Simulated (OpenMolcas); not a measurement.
## Single-point calculation of InClF2 (part 1 of 3)

System: InClF2.
Method: HF/def2-SVP, UHF (OpenMolcas 26.06).

A bond length was changed on purpose from its optimised value.

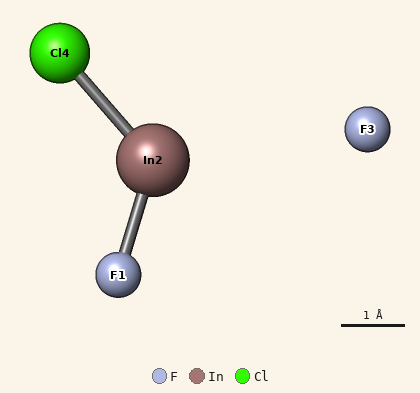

*The input geometry (ball-and-stick view, seen on its broad side; atoms are numbered from 1 in the order of the input). Sticks mark near contacts.*

Bond lengths as drawn: Cl–In 2.28 Å and F–In 1.92 Å.

**The input**
```
>>> EXPORT MOLCAS_PRINT=2
&GATEWAY
BasLib=$CurrDir
Coord
4
angstrom
F       -0.039637       1.958754       2.155358
In      -0.581137       1.303654       0.430858
F        0.831500      -1.720700      -0.482100
Cl      -2.038737       2.430454      -0.907042
Basis=def2-SVP
Group=NoSym
&SEWARD
&SCF
UHF
Scramble=0.25
PrOrbitals=1 2
```

Command:
```bash
export MOLCAS_MEM=1860
pymolcas step1.inp > step1.log
```

**Output**
```
--- Start Module: gateway ---

                                              &GATEWAY

                       available to each process: 1.9 GB of memory, 1 thread

 Basis Set     1 Label: F.DEF2-SVP
 Basis set is read from library:.
 basistype.tbl is not found

 Basis Set     2 Label: IN.DEF2-SVP
 Basis set is read from library:.
 basistype.tbl is not found

 Basis Set     3 Label: F.DEF2-SVP
 Basis set is read from library:.
 basistype.tbl is not found

 Basis Set     4 Label: CL.DEF2-SVP
 Basis set is read from library:.
 basistype.tbl is not found

++    Symmetry information:
      ---------------------

                    Character Table for C1

                             E
                    a        1  x, y, xy, Rz, z, xz, Ry, yz, Rx, I
--

++    Basis set information:
      ----------------------

      Basis set label: F.DEF2-SVP.........

      Electronic valence basis set:
      ------------------
      Associated Effective Charge   9.000000 au
      Associated Actual Charge      9.000000 au
      Nuclear Model: Point charge

      Shell  nPrim  nBasis  Cartesian Spherical Contaminant
         s       7       3        X
         p       4       2        X
         d       1       1                 X

      Basis set label: IN.DEF2-SVP....ECP.....

      Electronic valence basis set:
      ------------------
      Associated Effective Charge  21.000000 au
      Associated Actual Charge     49.000000 au
      Nuclear Model: Point charge

      Shell  nPrim  nBasis  Cartesian Spherical Contaminant
         s      10       4        X
         p       7       4        X
         d       6       2                 X

      Pseudo Potential specification:
      =======================================

      Number of Core Electrons:  28

      Potential  nTerms
           H       2
         s-H       4
         p-H       6
         d-H       6

      Effective Core Potential specification:
      =======================================

      Basis set label: F.DEF2-SVP.........

      Electronic valence basis set:
      ------------------
      Associated Effective Charge   9.000000 au
      Associated Actual Charge      9.000000 au
      Nuclear Model: Point charge

      Shell  nPrim  nBasis  Cartesian Spherical Contaminant
         s       7       3        X
         p       4       2        X
         d       1       1                 X

      Basis set label: CL.DEF2-SVP.........

      Electronic valence basis set:
      ------------------
      Associated Effective Charge  17.000000 au
      Associated Actual Charge     17.000000 au
      Nuclear Model: Point charge

      Shell  nPrim  nBasis  Cartesian Spherical Contaminant
         s      10       4        X
         p       7       3        X
         d       1       1                 X
--

++    Molecular structure info:
      -------------------------

                    ************************************************
                    **** Cartesian Coordinates / bohr, angstrom ****
                    ************************************************

     Center  Label                x              y              z                     x              y              z
        1      F1              -0.074903       3.701509       4.073036             -0.039637       1.958754       2.155358
        2      IN2             -1.098190       2.463549       0.814204             -0.581137       1.303654       0.430858
        3      F3               1.571307      -3.251652      -0.911037              0.831500      -1.720700      -0.482100
        4      CL4             -3.852655       4.592892      -1.714061             -2.038737       2.430454      -0.907042

                    ***************************************
                    *    InterNuclear Distances / bohr    *
                    ***************************************

               1 F1            2 IN2           3 F3            4 CL4
    1 F1       0.000000
    2 IN2      3.633132        0.000000
    3 F3       8.711913        6.539586        0.000000
    4 CL4      6.968247        4.302709        9.570845        0.000000

                    *******************************************
                    *    InterNuclear Distances / angstrom    *
                    *******************************************

               1 F1            2 IN2           3 F3            4 CL4
    1 F1       0.000000
    2 IN2      1.922571        0.000000
    3 F3       4.610146        3.460600        0.000000
    4 CL4      3.687438        2.276895        5.064673        0.000000
--

            Nuclear Potential Energy            211.13353267 au

--- Stop Module: gateway /rc=_RC_ALL_IS_WELL_ ---

--- Start Module: seward ---

                                              &SEWARD

                       available to each process: 1.9 GB of memory, 1 thread

               SEWARD will generate:
                  Multipole Moment integrals up to order  2
                  Kinetic Energy integrals
                  Nuclear Attraction integrals (point charge)
                  One-Electron Hamiltonian integrals modified with ECP contributions
                  Velocity integrals
                  Pseudo Potential integrals
                  Orbital angular momentum around ( -1.2375   2.4071   0.4987 )
                  Velocity quadrupole around ( -1.2375   2.4071   0.4987 )
                  Two-Electron Repulsion integrals

                   Integrals are discarded if absolute value <: 1.00E-14
                   Integral cutoff threshold is set to       <: 1.00E-16

            Nuclear Potential Energy            211.13353267 au

      Basis set specifications :
      Symmetry species         a
      Basis functions           72

--- Stop Module: seward /rc=_RC_ALL_IS_WELL_ ---
--- Module seward spent 1 second ---

--- Start Module: scf ---

                                                &SCF

                       available to each process: 1.9 GB of memory, 1 thread

++    Input section:
      --------------

      Header of the integral files:

      Cartesian coordinates in angstrom:
      -----------------------------------------------------
      No.  Label        X            Y            Z
      -----------------------------------------------------
       1   F1        -0.03963700   1.95875400   2.15535800
       2   IN2       -0.58113700   1.30365400   0.43085800
       3   F3         0.83150000  -1.72070000  -0.48210000
       4   CL4       -2.03873700   2.43045400  -0.90704200
      -----------------------------------------------------
      Nuclear repulsion energy =  211.13353267
--

++    Orbital specifications:
      -----------------------

      Symmetry species               1
                                     a
      Frozen orbitals                0
      Occupied orbitals alpha       28
      Occupied orbitals beta        28
      Secondary orbitals alpha      44
      Secondary orbitals beta       44
      Deleted orbitals               0
      Total number of orbitals      72
      Number of basis functions     72
--

      Molecular charge                           0.000

++    Optimization specifications:
      ----------------------------

      SCF Algorithm: Conventional USCF
      D(i)-D(i-1) density differences are used
      Number of density matrices in core                 5
      Maximum number of NDDO SCF iterations            400
      Maximum number of HF SCF iterations              400
      Threshold for SCF energy change             1.00E-09
      Threshold for density matrix                1.00E-04
      Threshold for Fock matrix                   1.50E-04
      Threshold for linear dependence             1.00E-09
      Threshold at which DIIS is turned on        1.50E-01
      Maximum depth in the DIIS procedure                5
      Maximum depth in the BFGS Hessian update          30
      Threshold at which QNR/C2DIIS is turned on  7.50E-02
      Threshold for Norm(delta) (QNR/C2DIIS)      1.00E-03
      All orbitals punched on: UHFORB
--

      Input vectors read from INPORB
      Orbital file label: *Guess orbitals
      Start orbitals are scrambled in order to introduce symmetry breaking

++ Convergence information
                               UHF SCF        iterations: Energy and convergence statistics

Iter     Tot. SCF        One-elec.       Two-elec.     Energy      Max Dij or  Max Fij      DNorm      TNorm      AccCon     Time
         Energy          Energy          Energy        Change      Delta Norm                                                in Sec.
   1  -828.590668488 -1646.461323259   606.737122101   0.00E+00    5.48E-01*   1.76E+01*    2.03E+01   1.80E+02   None         0.
   2  -831.361326026 -1637.633108981   595.138250286  -2.77E+00*   5.60E-01*   5.25E-01*    2.40E+01   1.79E+02   EDIIS        0.
   3  -842.343231420 -1673.685371601   620.208607512  -1.10E+01*   5.75E-01*   6.03E-01*    1.85E+01   1.82E+02   EDIIS        0.
   4  -823.903639550 -1669.138610994   634.101438775   1.84E+01*   4.40E-01*   2.53E-01*    1.46E+01   1.84E+02   EDIIS        0.
   5  -846.603714341 -1668.059835525   610.322588515  -2.27E+01*   7.76E-01*   3.13E-01*    5.42E+00   1.81E+02   EDIIS        0.
   6  -846.712302117 -1669.947611096   612.101776309  -1.09E-01*   1.77E-01*   1.99E-01*    3.27E+00   1.81E+02   EDIIS        0.
   7  -847.173150827 -1668.840156620   610.533473123  -4.61E-01*   2.40E-01*   5.32E-02*    1.05E+00   1.81E+02   EDIIS        0.
   8  -847.198123768 -1669.159992783   610.828336346  -2.50E-02*   3.79E-01*   4.97E-02*    4.34E-01   1.81E+02   EDIIS        0.
   9  -847.224874934 -1669.383424398   611.025016795  -2.68E-02*   2.73E-01*   3.91E-02*    4.99E-01   1.81E+02   EDIIS        0.
  10  -847.248841627 -1669.884775757   611.502401461  -2.40E-02*   1.91E-01*   4.55E-02*    3.95E-01   1.81E+02   EDIIS        0.
  11  -847.261721570 -1670.053777703   611.658523463  -1.29E-02*   1.38E-01*   2.52E-02*    3.43E-01   1.81E+02   EDIIS        0.
  12  -847.266663990 -1670.227557945   611.827361286  -4.94E-03*   4.57E-02*   2.65E-02*    2.07E-01   1.81E+02   c2DIIS       0.
  13  -847.268577525 -1670.294518910   611.892408715  -1.91E-03*   2.25E-02*   3.81E-03*    7.71E-02   1.81E+02   QNRc2DIIS    0.
  14  -847.268682150 -1670.331146373   611.928931553  -1.05E-04*   2.80E-02*   2.30E-03*    3.61E-02   1.81E+02   QNRc2DIIS    0.
  15  -847.268725818 -1670.353440460   611.951181972  -4.37E-05*   2.76E-03*   4.21E-04*    4.49E-02   1.81E+02   QNRc2DIIS    0.
  16  -847.268727647 -1670.344955183   611.942694867  -1.83E-06*   3.68E-03*   4.22E-04*    3.95E-03   1.81E+02   QNRc2DIIS    0.
  17  -847.268729554 -1670.344989544   611.942727320  -1.91E-06*   9.99E-03*   4.23E-04*    4.67E-03   1.81E+02   QNRc2DIIS    0.
  18  -847.268733167 -1670.347271601   611.945005764  -3.61E-06*   1.01E-02*   4.23E-04*    1.12E-02   1.81E+02   QNRc2DIIS    0.
  19  -847.268735499 -1670.348149462   611.945881293  -2.33E-06*   1.07E-02*   4.20E-04*    1.06E-02   1.81E+02   QNRc2DIIS    0.
  20  -847.268737023 -1670.348978735   611.946709043  -1.52E-06*   9.08E-03*   5.54E-04*    1.10E-02   1.81E+02   QNRc2DIIS    0.
  21  -847.268738865 -1670.349568523   611.947296988  -1.84E-06*   2.55E-02*   6.21E-04*    8.98E-03   1.81E+02   QNRc2DIIS    0.
  22  -847.268740098 -1670.351510862   611.949238095  -1.23E-06*   7.26E-03*   8.50E-04*    2.54E-02   1.81E+02   QNRc2DIIS    0.
  23  -847.268747711 -1670.350165757   611.947885376  -7.61E-06*   2.54E-01*   7.74E-04*    7.31E-03   1.81E+02   QNRc2DIIS    0.
  24  -847.268822844 -1670.336013246   611.933657732  -7.51E-05*   1.87E-02*   1.92E-03*    2.36E-01   1.81E+02   QNRc2DIIS    0.
  25  -847.268831062 -1670.337573563   611.935209831  -8.22E-06*   2.68E-02*   2.86E-03*    2.39E-02   1.81E+02   QNRc2DIIS    0.
  26  -847.268838114 -1670.338785519   611.936414735  -7.05E-06*   3.51E-02*   1.03E-03*    2.45E-02   1.81E+02   QNRc2DIIS    0.
  27  -847.268840156 -1670.338784512   611.936411686  -2.04E-06*   3.93E-03*   1.06E-04     3.19E-02   1.81E+02   QNRc2DIIS    0.
  28  -847.268840214 -1670.339195386   611.936822502  -5.77E-08*   1.18E-03*   3.27E-05     3.58E-03   1.81E+02   QNRc2DIIS    0.
  29  -847.268840227 -1670.339056347   611.936683450  -1.31E-08*   6.16E-04    1.34E-05     1.13E-03   1.81E+02   QNRc2DIIS    0.
  30  -847.268840230 -1670.339178312   611.936805413  -2.41E-09*   3.13E-04    1.09E-05     5.69E-04   1.81E+02   QNRc2DIIS    0.
  31  -847.268840230 -1670.339180560   611.936807661  -6.37E-10    3.61E-04    2.20E-06     2.93E-04   1.81E+02   QNRc2DIIS    0.

       Convergence after  31 Iterations
--

 *****************************************************************************************************************************
 *                                             SCF/KS-DFT Program, Final results                                             *
 *                                                       Final Results                                                       *
 *****************************************************************************************************************************

::    Total SCF energy                               -847.2688402301
      One-electron energy                           -1670.3391805605
      Two-electron energy                             611.9368076608
      Nuclear repulsion energy                        211.1335326695
      Kinetic energy (interpolated)                   731.6996135231
      Virial theorem                                    1.1579462727
      Total spin, S(S+1)                                0.9831770166
      Total spin, S                                     0.6104850366
      Max non-diagonal density matrix element           0.0003156865
      Max non-diagonal Fock matrix element              0.0001121119

      All orbitals with orbital energies smaller than  E(LUMO)+0.5 are printed

++    Molecular orbitals:
      -------------------

      Title: UHF orbitals (alpha)

      Molecular orbitals for symmetry species 1: a
```

Cost: the OpenMolcas run behind this (4 atoms in its input) took 5.7 s on one thread of Arm Neoverse V2. The host was shared with other jobs, which can slow a run.
